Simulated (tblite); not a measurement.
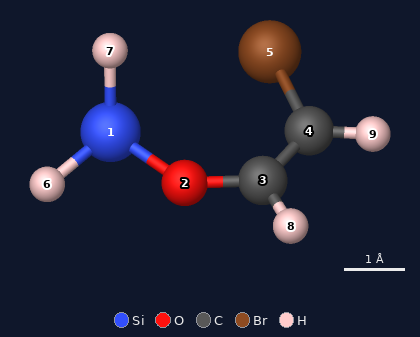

Figure 1. The structure (ball-and-stick view, seen at a tilt; atoms are numbered from 1 in the order of the input). Bond lengths as drawn: Br–C 1.89 Å, C–C 1.33 Å, C–H 1.07 to 1.09 Å, C–O 1.32 Å, H–Si 1.45 Å and O–Si 1.65 Å.

**Run report: C₂H₄BrOSi, frequency calculation**

System: C₂H₄BrOSi, multiplicity 2.
Method: GFN2-xTB harmonic vibrations, gas phase (tblite 0.8.0).

It belongs to a series of runs on one base structure; here: H removed from Si.

Output:
```
mode    cm-1     km/mol
  1      88.8      4.39
  2     111.4      5.37
  3     202.3      0.21
  4     234.7      6.65
  5     382.8      6.87
  6     543.3     10.65
  7     581.1     68.91
  8     628.5     66.10
  9     672.9     68.17
 10     700.5     10.46
 11     750.3     78.68
 12     759.7     81.79
 13     821.6      5.63
 14    1111.0     57.87
 15    1251.3    114.92
 16    1284.9     25.15
 17    1648.5    176.28
 18    2328.2    244.36
 19    2363.9    324.41
 20    2994.7     10.20
 21    3132.1      5.71
```

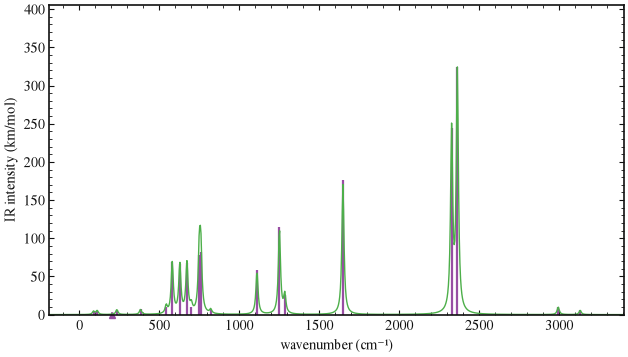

Figure 2. Harmonic infrared spectrum, unscaled: sticks (degenerate modes added up, dark ones marked on the axis) with a Lorentzian envelope of 16 cm⁻¹ full width, scaled to the tallest stick. 21 modes from 89 to 3132 cm⁻¹, none imaginary. The strongest line is at 2364 cm⁻¹ (324 km/mol).

The run was set up as follows.

Input:
```
{"job": {"kind": "ir", "xc": "GFN2-xTB", "basis": "xTB"}, "charge": 0, "multiplicity": 2}
Si     1.782521     0.391686     0.086596
O      0.596776    -0.559670    -0.552422
C     -0.703298    -0.713097    -0.396358
C     -1.517144    -0.078782     0.444551
Br    -0.916546     1.191727     1.708618
H      2.908599    -0.274219    -0.540147
H      1.560394     1.796711    -0.211854
H     -1.127464    -1.465059    -1.057141
H     -2.570276    -0.283304     0.492976
```

The first line tells a small driver script what to run in tblite; the rest is the geometry in Å.

Launched with:
```bash
OMP_NUM_THREADS=1 python <driver script> task.json out
```

Key numbers:

```tsv
quantity	value
outcome	converged
total energy	−439.7937 eV
zero-point energy	32.2980 kcal/mol
hardware	1 CPU thread, shared host
wall time	0.68 s
peak memory	0.18 GiB
```

Hardware: one thread of AMD EPYC. The machine was shared with other jobs.
